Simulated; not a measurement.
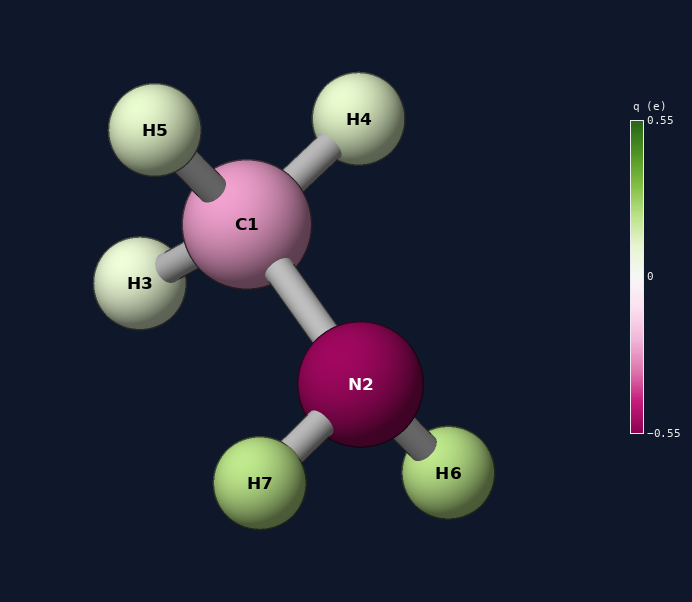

Atoms are coloured by their Mulliken charges. The geometry was computed by an optimisation with PBE0-D4/def2-TZVP. No frequency run is at hand to confirm it as a minimum. Method: RKS PBE0-D4/def2-TZVP.

List the Mulliken charges.

```tsv
atom	value (e)
C1	−0.27
N2	−0.52
H3	0.10
H4	0.12
H5	0.12
H6	0.22
H7	0.22
```

Mulliken values depend strongly on the basis set and can even reverse the polarity of a bond.

The PBE0-D4/def2-TZVP relaxation behind this (7 atoms in its input) took 1.6 s of wall time on 4 threads of Intel Xeon Platinum 8488C. The host was shared with other jobs. The program was a development build.
